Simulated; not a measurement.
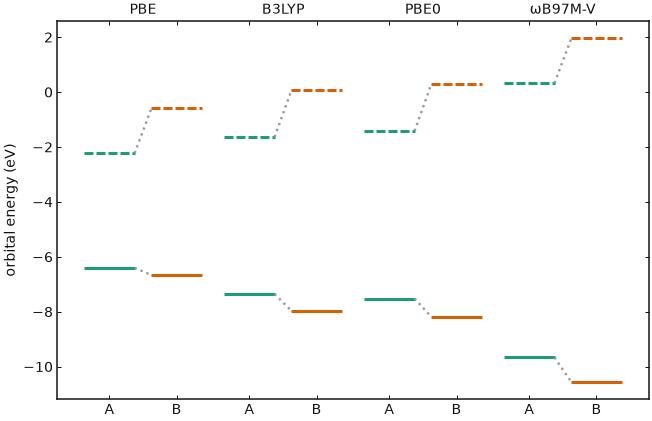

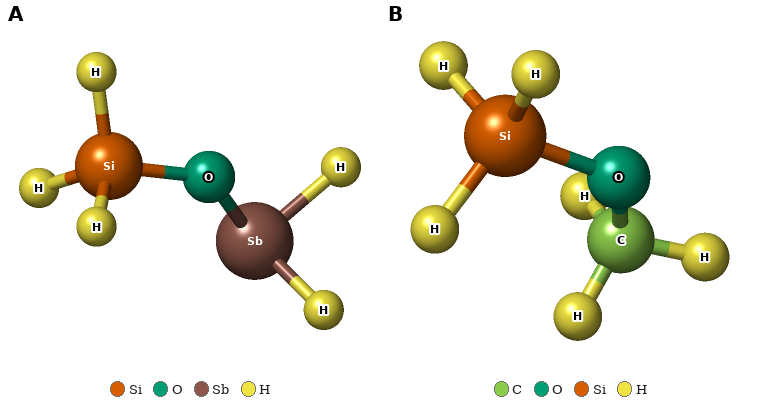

One change: A, SiSbH₅O (SMILES [SiH3][O][SbH2]), becomes B, CH₆OSi (SMILES CO[SiH3]). SbH₂ on O is replaced by CH₃. HOMO (solid) and LUMO (dashed) computed in def2-TZVPP at PBE0-D4/def2-TZVP geometries, both minima by their frequencies, gas phase. Empty levels above zero depend strongly on the basis.

> What does the change do to HOMO and LUMO?

PBE: the HOMO falls by 0.26 eV, the LUMO rises by 1.64 eV, and the separation goes from 4.17 to 6.08 eV. B3LYP: the HOMO falls by 0.61 eV, the LUMO rises by 1.70 eV, and the separation goes from 5.72 to 8.03 eV. PBE0: the HOMO falls by 0.67 eV, the LUMO rises by 1.71 eV, and the separation goes from 6.10 to 8.48 eV. ωB97M-V: the HOMO falls by 0.89 eV, the LUMO rises by 1.63 eV, and the separation goes from 9.99 to 12.51 eV.

> Do the functionals agree on the effect?

They agree on the direction for both levels; the HOMO shift lies between −0.89 and −0.26 eV and the LUMO shift between 1.63 and 1.71 eV, while the separations themselves differ by up to 6.4 eV between functionals.

Caveats: core potentials past krypton; spin-orbit coupling is left out, and with Sb it can shift these values.
